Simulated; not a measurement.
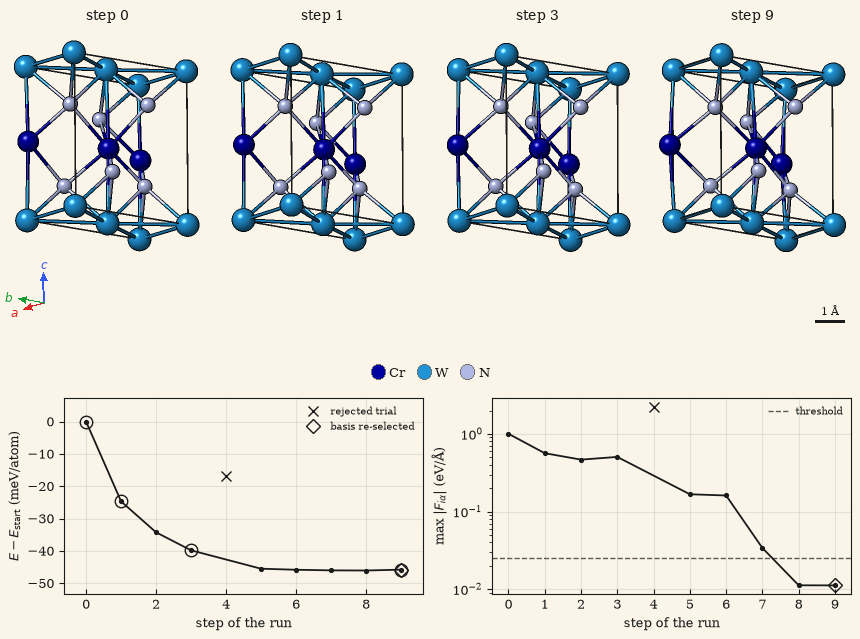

Frames of a relaxation of solid CrWN2 (a generated structure, set up in P1) (coarse preliminary run), marked on the history of the run. The picture is a ball-and-stick view of the cell of the calculation, seen from a free direction.

Method: DFT PBE, scalar-relativistic, plane waves, PAW. (plane-wave cutoff 420 eV; k-point mesh 8 × 4 × 4; occupations gaussian; smearing width 0.2 eV; no spin polarisation; cell and atoms relaxed; force threshold 0.025 eV/Å; at most 60 steps)

**Describe the path.**

Over 7 accepted moves (9 points after the start) the energy falls by 45.8 meV per atom. The largest force component goes from 1 to 0.011 eV/Å. The pressure goes from −4.44 to −0.10 GPa. The line search rejected the trial step at point 4 of the run. The SCF was repeated once at an unchanged geometry on a basis and grid sized afresh for the cell, which shifted the energy by 0.3 meV per atom at most. The atom that moves furthest relative to the cell is a Cr atom (0.16 Å along [3 3 −1]). Largest moves by element: Cr 0.16 Å, N 0.10 Å, W 0.07 Å. Cell: a 2.778 → 2.799 Å (+0.8 %), b 4.883 → 4.886 Å (+0.1 %), c 5.541 → 5.423 Å (−2.1 %), α 90.0° → 89.8°, β 89.2° → 90.0°, γ 89.1° → 90.0°. Volume −1.3 %. Some distances before and after: Cr–Cr 2.820 → 2.581 Å, Cr–Cr 2.740 → 2.581 Å, Cr–W 2.852 → 2.722 Å, Cr–N 2.106 → 1.979 Å. Among the angles between lasting bonds that change: Cr–N–Cr 83.8° → 92.4°, Cr–N–Cr 88.2° → 80.0°, Cr–N–W 139.8° → 132.5°. The space group (tolerance 0.01 Å) goes from P1 (No. 1) to P2_1/m (No. 11). The run took 120 s on 4 threads of Arm Neoverse N1, on a shared host, peak memory 0.52 GiB. From step 0 to 1: an N atom moves most (0.08 Å), volume −0.7 %, energy −24.7 meV per atom. From step 1 to 3: a Cr atom moves most (0.06 Å), volume −0.9 %, energy −15.1 meV per atom. From step 3 to 9: a Cr atom moves most (0.08 Å), volume +0.3 %, energy −6.0 meV per atom.

Limits of the set-up: an element that often carries a moment was run without spin polarisation.
